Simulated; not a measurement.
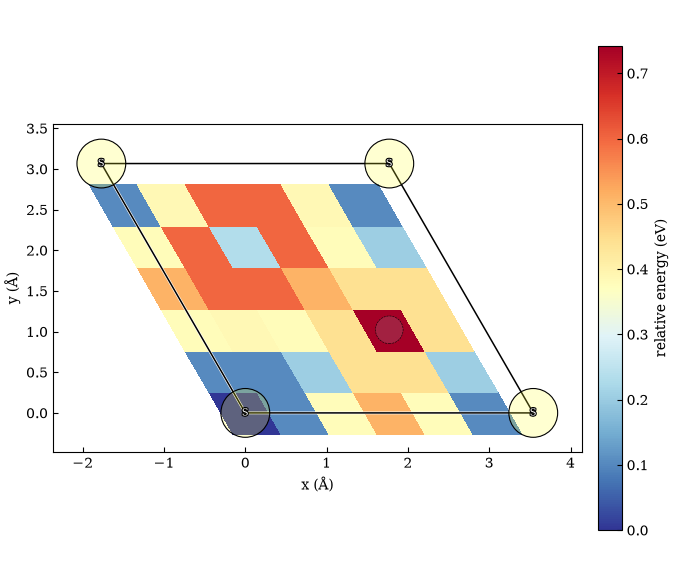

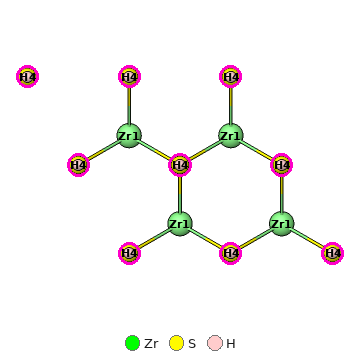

Energy landscape of H on a two-dimensional sheet of ZrS₂ of the 1H type (3 atoms of substrate and one adsorbate in a 1 × 1 cell). H is moved over the surface cell; relaxed at each place: the height of the adsorbate's atoms; substrate rigid; the origin of the map has the adsorbate above S2. Places are given modulo a cell vector. The map is drawn in real space over the plane of the surface. The scan uses a 6 × 6 grid; 10 points were computed and 26 follow by symmetry. All energies are given in eV relative to the lowest grid point. At some places the adsorbate sinks to or below the level of the top layer. The magnetic moment jumps between some neighbouring points. With one adsorbate in each 1 × 1 cell, its nearest image is 3.5 Å away, so neighbouring adsorbates interact. Level of theory: DFT PBE+D3(BJ), scalar-relativistic, plane waves, PAW. Settings: cutoff 420 eV, k-mesh 9×9×1, gaussian smearing 0.05 eV, spin-polarised.

In the figure: one coloured cell a grid point, labelled circles for the atoms of the top layer and small ones for the second layer, the outline of one cell of the plane. The second picture is the structure at the lowest point; rings mark the moved atoms.

Describe this landscape.

Answer. The lowest grid point is at the top site over a surface S atom, (0/6, 0/6) of the cell vectors. The highest grid point, a threefold hollow over a second-layer Zr atom, (4/6, 2/6) of the cell vectors, lies 0.74 eV above the lowest. At the lowest point the adsorbate has 1 S at 1.36 Å as nearest neighbours, at the highest 1 Zr at 1.96 Å. Its relaxed height above the top atom is 1.36 Å at the lowest and 0.38 Å at the highest point.

Time for the 10 points that were run: 20 min on 1 thread of Arm Neoverse V2, with other jobs on the host.

PAW datasets: the set soft_1.
